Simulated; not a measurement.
**Nudged elastic band of GaH5SO2**

- system: GaH5SO2
- method: RKS B3LYP/def2-SVP

One setting was made poor on purpose. It belongs to a series of runs on one base structure; here: band between the two ends.

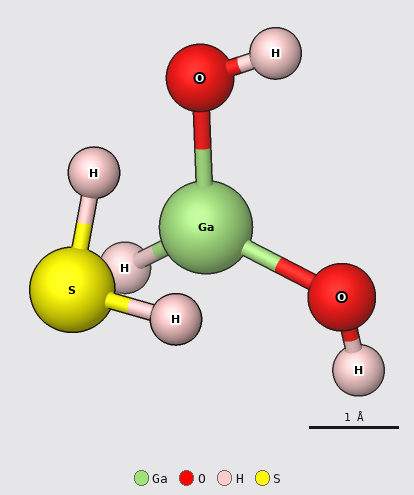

Figure 1. The structure as given in the input (ball-and-stick view, seen at a tilt). Sticks mark near contacts. Bond lengths as drawn: Ga–H 1.56 Å, Ga–O 1.81 Å, H–O 0.97 Å and H–S 1.36 Å.

### Input file
```yaml
crystal:
  periodic: [false, false, false]
  atoms:
    - { symbol: Ga, position_ang: [-0.26743, 0.02157, 0.132742] }
    - { symbol: O, position_ang: [-0.231781, -0.887045, 1.697287] }
    - { symbol: H, position_ang: [-1.0944, -1.199695, 1.997246] }
    - { symbol: O, position_ang: [1.419283, 0.234713, -0.501677] }
    - { symbol: H, position_ang: [2.049336, -0.317587, -0.019959] }
    - { symbol: H, position_ang: [-1.508245, 0.198908, -0.790317] }
    - { symbol: S, position_ang: [0.022508, 2.599431, 1.224667] }
    - { symbol: H, position_ang: [1.212349, 2.311523, 0.635736] }
    - { symbol: H, position_ang: [0.37208, 1.981181, 2.378776] }
basis:
  gaussian: { orbitals: def2-SVP }
hamiltonian:
  xc: b3lyp
neb:
  order_check: false
  images: 3
  f_tol: 0.05
  max_iterations: 60
  climbing: false
  final_atoms:
    - { symbol: Ga, position_ang: [0.00356896, 0.54221924, 0.02402193] }
    - { symbol: O, position_ang: [-0.20125476, -0.27958641, 2.05852283] }
    - { symbol: H, position_ang: [-1.08450746, -0.63377367, 2.2453173] }
    - { symbol: O, position_ang: [1.71667688, 0.14005551, -0.36631904] }
    - { symbol: H, position_ang: [1.83610357, -0.6981783, -0.82973889] }
    - { symbol: H, position_ang: [-1.24155695, -0.14549705, -0.63597305] }
    - { symbol: S, position_ang: [-0.11913599, 2.64575149, 0.86582195] }
    - { symbol: H, position_ang: [1.22806875, 2.78611478, 0.88108306] }
    - { symbol: H, position_ang: [-0.164263, 0.58589341, 2.51176491] }
  initial_path:
    images:
      - { positions_ang: [[-0.26743, 0.02157, 0.132742], [-0.231781, -0.887045, 1.697287], [-1.0944, -1.199695, 1.997246], [1.419283, 0.234713, -0.501677], [2.049336, -0.317587, -0.019959], [-1.508245, 0.198908, -0.790317], [0.022508, 2.599431, 1.224667], [1.212349, 2.311523, 0.635736], [0.37208, 1.981181, 2.378776]] }
      - { positions_ang: [[-0.10683905, 0.02447923, 0.05006287], [-0.15009318, -0.47337908, 1.89970256], [-1.04225571, -0.78478168, 2.18594864], [1.53570601, 0.16230956, -0.66874255], [2.01394235, -0.58365242, -0.51535444], [-1.38340832, 0.11768198, -0.84229776], [0.0491782, 2.51480479, 1.0518765], [0.88277763, 2.36886628, 1.41542378], [0.17469208, 1.59667034, 2.17788142]] }
      - { positions_ang: [[0.0537519, 0.02738847, -0.03261627], [-0.06840536, -0.05971316, 2.10211812], [-0.99011142, -0.36986836, 2.37465127], [1.65212902, 0.08990612, -0.83580811], [1.97854871, -0.84971785, -1.01074989], [-1.25857165, 0.03645596, -0.89427853], [0.0758484, 2.43017859, 0.879086], [0.55320626, 2.42620957, 2.19511156], [-0.02269584, 1.21215968, 1.97698684]] }
      - { positions_ang: [[0.02866043, 0.28480385, -0.00429717], [-0.13483006, -0.16964979, 2.08032048], [-1.03730944, -0.50182101, 2.30998429], [1.68440295, 0.11498081, -0.60106357], [1.90732614, -0.77394807, -0.92024439], [-1.2500643, -0.05452055, -0.76512579], [-0.02164379, 2.53796504, 0.87245398], [0.8906375, 2.60616217, 1.53809731], [-0.09347942, 0.89902654, 2.24437587]] }
      - { positions_ang: [[0.00356896, 0.54221924, 0.02402193], [-0.20125476, -0.27958641, 2.05852283], [-1.08450746, -0.63377367, 2.2453173], [1.71667688, 0.14005551, -0.36631904], [1.83610357, -0.6981783, -0.82973889], [-1.24155695, -0.14549705, -0.63597305], [-0.11913599, 2.64575149, 0.86582195], [1.22806875, 2.78611478, 0.88108306], [-0.164263, 0.58589341, 2.51176491]] }
```

Hardware: 2 threads of Arm Neoverse V1, 24 GiB of memory available, shared host.

Launched with:
```bash
dft run input.yaml --threads 2 --pin off --max-ram 3072MiB --backend cpu --events-out ev --progress --plain --runs-dir out
```

### What the program printed
```
Engine: dft, aarch64-unknown-linux-gnu
Functional definition: B3LYP
  parameter a0 = 0.2
  parameter ax = 0.72
  parameter ac = 0.81
  exchange = (1 - a0 - ax)*slater_x + ax*b88_x + a0*exact_x
  correlation = (1 - ac)*vwn_rpa_c + ac*lyp_c
1061 factors; integrals over basis functions are off by at most 3.1e-4 eV
mean field evaluation 1: about -67368.5438 eV, gradient 7.8e1 eV
mean field evaluation 2: about -67324.0909 eV, gradient 1.6e2 eV
mean field evaluation 4: about -67378.9226 eV, gradient 8.0e0 eV
mean field evaluation 8: about -67379.0446 eV, gradient 1.8e-1 eV
mean field -67379.04469214 eV, -2476.1342212793 hartree, gradient 7.8e-5 eV, S^2 0.000000; 0 other end points of the search recorded, 0 dependent functions left out
the calculation of the forces begins
reference -67379.04494156 eV, -2476.1342304454 hartree; 34, 34 occupied and 69, 69 virtual orbitals, 1061 factors
1063 factors; integrals over basis functions are off by at most 1.0e-3 eV
mean field evaluation 16: about -67370.7153 eV, gradient 7.2e1 eV
mean field -67379.56831362 eV, -2476.1534640138 hartree, gradient 2.8e-5 eV, S^2 0.000000; 0 other end points of the search recorded, 0 dependent functions left out
[... from here on the field's lines of each further geometry are left out, up to the last ...]
NEB iter   1: max|band force component| = 3.633e1 eV/Å  barrier→ = 6.9428 eV  barrier← = 7.4664 eV  Δτ_max = 0.2000 Å  (129 SCF iters)
NEB iter   2: max|band force component| = 9.585e0 eV/Å  barrier→ = 1.3943 eV  barrier← = 1.9179 eV  Δτ_max = 0.1970 Å  (88 SCF iters)
NEB iter   3: max|band force component| = 4.732e0 eV/Å  barrier→ = 0.5987 eV  barrier← = 1.1223 eV  Δτ_max = 0.1994 Å  (87 SCF iters)
NEB iter   4: max|band force component| = 1.378e0 eV/Å  barrier→ = 0.4705 eV  barrier← = 0.9941 eV  Δτ_max = 0.2000 Å  (86 SCF iters)
NEB iter   5: max|band force component| = 1.286e0 eV/Å  barrier→ = 0.4565 eV  barrier← = 0.9801 eV  Δτ_max = 0.1970 Å  (87 SCF iters)
NEB iter   6: max|band force component| = 1.234e0 eV/Å  barrier→ = 0.3400 eV  barrier← = 0.8636 eV  Δτ_max = 0.1945 Å  (81 SCF iters)
NEB iter   7: max|band force component| = 8.949e-1 eV/Å  barrier→ = 0.3774 eV  barrier← = 0.9011 eV  Δτ_max = 0.2000 Å  (85 SCF iters)
NEB iter   8: max|band force component| = 6.192e-1 eV/Å  barrier→ = 0.3019 eV  barrier← = 0.8255 eV  Δτ_max = 0.1827 Å  (84 SCF iters)
NEB iter   9: max|band force component| = 3.052e-1 eV/Å  barrier→ = 0.2271 eV  barrier← = 0.7507 eV  Δτ_max = 0.1851 Å  (78 SCF iters)
NEB iter  10: max|band force component| = 4.354e-1 eV/Å  barrier→ = 0.1876 eV  barrier← = 0.7113 eV  Δτ_max = 0.0941 Å  (76 SCF iters)
NEB iter  11: max|band force component| = 9.682e-1 eV/Å  barrier→ = 0.1663 eV  barrier← = 0.6899 eV  Δτ_max = 0.0468 Å  (78 SCF iters)
NEB iter  12: max|band force component| = 2.906e-1 eV/Å  barrier→ = 0.1397 eV  barrier← = 0.6633 eV  Δτ_max = 0.0351 Å  (75 SCF iters)
NEB iter  13: max|band force component| = 1.466e-1 eV/Å  barrier→ = 0.1417 eV  barrier← = 0.6654 eV  Δτ_max = 0.0240 Å  (76 SCF iters)
NEB iter  14: max|band force component| = 1.349e-1 eV/Å  barrier→ = 0.1330 eV  barrier← = 0.6566 eV  Δτ_max = 0.0219 Å  (74 SCF iters)
the calculation of the forces begins
reference -67379.48422789 eV, -2476.1503739203 hartree; 34, 34 occupied and 69, 69 virtual orbitals, 1063 factors
1063 factors; integrals over basis functions are off by at most 1.3e-3 eV
mean field -67378.91492641 eV, -2476.1294524766 hartree, gradient 8.0e-5 eV, S^2 0.000000; 1 other end points of the search recorded, 0 dependent functions left out
the calculation of the forces begins
reference -67378.91516815 eV, -2476.1294613605 hartree; 34, 34 occupied and 69, 69 virtual orbitals, 1063 factors
NEB iter  15: max|band force component| = 2.873e-2 eV/Å  barrier→ = 0.1298 eV  barrier← = 0.6534 eV  Δτ_max = 0.0000 Å  (154 SCF iters)
```

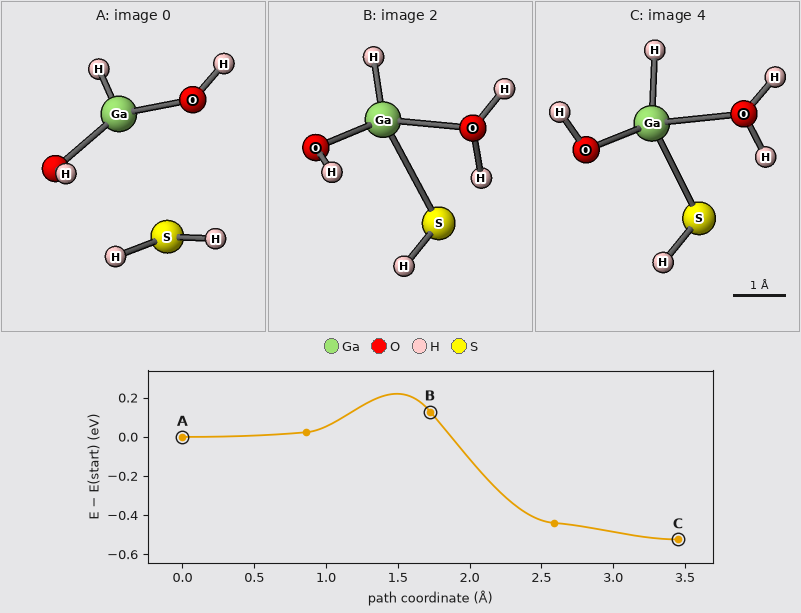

Figure 2. Images of the last band (counted from 0; ball-and-stick, seen at a tilt) above the energy along the path; the line is a cubic interpolation that uses the forces. The highest image is number 2, 0.130 eV above the start and 0.653 eV above the end; the end lies 0.524 eV below the start. The path is 3.45 Å long. The band converged in 15 iterations.

```
Total energy: -67378.91516815 eV, -2476.1294613605 hartree
Atom 0 at    -0.156038     0.320416    -0.045445 Å, force     0.076402     0.444681    -0.083697 eV/Å
Atom 1 at    -0.186847    -0.264179     1.836121 Å, force     0.013957     0.434924     0.191336 eV/Å
Atom 2 at    -0.951957    -0.785986     2.134872 Å, force     0.096838     0.262879     0.151295 eV/Å
Atom 3 at     1.460490    -0.052044    -0.725863 Å, force     0.042428    -0.113062    -0.064180 eV/Å
Atom 4 at     2.135808    -0.272954    -0.072219 Å, force    -0.013822     0.020267    -0.004006 eV/Å
Atom 5 at    -1.464792     0.148941    -0.866856 Å, force    -0.007012    -0.056351     0.044615 eV/Å
Atom 6 at    -0.033955     2.444816     1.260942 Å, force    -0.032835    -0.123386    -0.138264 eV/Å
Atom 7 at     1.315114     2.456152     1.158126 Å, force     0.024819     0.031667     0.062779 eV/Å
Atom 8 at    -0.144123     0.947838     2.074823 Å, force    -0.200775    -0.901619    -0.159876 eV/Å
Dipole moment:    -0.140417    -0.284483     0.513409 e Å
this run last wrote the band of iteration 15 to [file]
```

### The last band as extended XYZ (Å, eV, eV/Å)
```
9
Properties=species:S:1:pos:R:3:forces:R:3 image=0 energy=-67379.04469
Ga   -0.2674    0.0216    0.1327    0.0010  -0.0091   0.0098
O    -0.2318   -0.8870    1.6973   -0.0040   0.0137  -0.0243
H    -1.0944   -1.1997    1.9972    0.0002  -0.0037   0.0067
O     1.4193    0.2347   -0.5017   -0.0203  -0.0033   0.0050
H     2.0493   -0.3176   -0.0200    0.0221  -0.0057  -0.0004
H    -1.5082    0.1989   -0.7903    0.0016   0.0003  -0.0038
S     0.0225    2.5994    1.2247    0.0240  -0.0166   0.0254
H     1.2123    2.3115    0.6357   -0.0186   0.0047   0.0046
H     0.3721    1.9812    2.3788   -0.0061   0.0196  -0.0230
9
Properties=species:S:1:pos:R:3:forces:R:3 image=1 energy=-67379.02094
Ga   -0.2135    0.0421    0.0427   -0.0094  -0.0255   0.0156
O    -0.1666   -0.5957    1.7544   -0.0054  -0.0288  -0.0196
H    -1.0007   -0.9623    2.0743   -0.0045  -0.0163  -0.0066
O     1.4305    0.0428   -0.6900    0.0060   0.0125   0.0004
H     2.0876   -0.3693   -0.1138   -0.0028  -0.0075   0.0008
H    -1.4945    0.1397   -0.8349    0.0034   0.0024  -0.0019
S    -0.0188    2.5604    1.2697    0.0047   0.0128   0.0004
H     1.3112    2.4937    1.0289   -0.0024   0.0036  -0.0089
H     0.0384    1.5915    2.2233    0.0104   0.0467   0.0199
9
Properties=species:S:1:pos:R:3:forces:R:3 image=2 energy=-67378.91493
Ga   -0.1560    0.3204   -0.0454    0.0764   0.4447  -0.0837
O    -0.1868   -0.2642    1.8361    0.0140   0.4349   0.1913
H    -0.9520   -0.7860    2.1349    0.0968   0.2629   0.1513
O     1.4605   -0.0520   -0.7259    0.0424  -0.1131  -0.0642
H     2.1358   -0.2730   -0.0722   -0.0138   0.0203  -0.0040
H    -1.4648    0.1489   -0.8669   -0.0070  -0.0564   0.0446
S    -0.0340    2.4448    1.2609   -0.0328  -0.1234  -0.1383
H     1.3151    2.4562    1.1581    0.0248   0.0317   0.0628
H    -0.1441    0.9478    2.0748   -0.2008  -0.9016  -0.1599
9
Properties=species:S:1:pos:R:3:forces:R:3 image=3 energy=-67379.48398
Ga   -0.0774    0.5917   -0.0739    0.0109   0.0317  -0.0071
O    -0.1342   -0.3243    1.9172    0.0072  -0.0192   0.0039
H    -0.9612   -0.7694    2.1592   -0.0075  -0.0010  -0.0022
O     1.5594    0.1142   -0.6677    0.0125   0.0134   0.0185
H     1.9752   -0.6098   -0.1842   -0.0145  -0.0303  -0.0166
H    -1.4056    0.0613   -0.7125    0.0059  -0.0062   0.0100
S    -0.0892    2.6242    0.9694    0.0015   0.0221  -0.0204
H     1.2627    2.7000    0.9926   -0.0107   0.0156  -0.0130
H    -0.1560    0.5551    2.3544   -0.0052  -0.0261   0.0269
9
Properties=species:S:1:pos:R:3:forces:R:3 image=4 energy=-67379.56831
Ga    0.0036    0.5422    0.0240   -0.0098   0.0117   0.0043
O    -0.2013   -0.2796    2.0585   -0.0017  -0.0006   0.0003
H    -1.0845   -0.6338    2.2453   -0.0031  -0.0058  -0.0007
O     1.7167    0.1401   -0.3663    0.0072  -0.0006  -0.0017
H     1.8361   -0.6982   -0.8297   -0.0012   0.0001   0.0012
H    -1.2416   -0.1455   -0.6360    0.0019  -0.0027  -0.0010
S    -0.1191    2.6458    0.8658    0.0147  -0.0049  -0.0006
H     1.2281    2.7861    0.8811   -0.0109  -0.0002  -0.0036
H    -0.1643    0.5859    2.5118    0.0028   0.0030   0.0019
```

### Summary

```json
{"quantity": "outcome", "value": "converged"}
{"quantity": "highest image above the start", "value": "0.130 eV"}
{"quantity": "highest image above the end", "value": "0.653 eV"}
{"quantity": "wall time", "value": "2.1 min (CPU time 4.1 min)"}
{"quantity": "peak memory", "value": "0.24 GiB"}
```

A deliberately poor setting: few images. Whether the highest image is a saddle point, and of what order, was not checked.
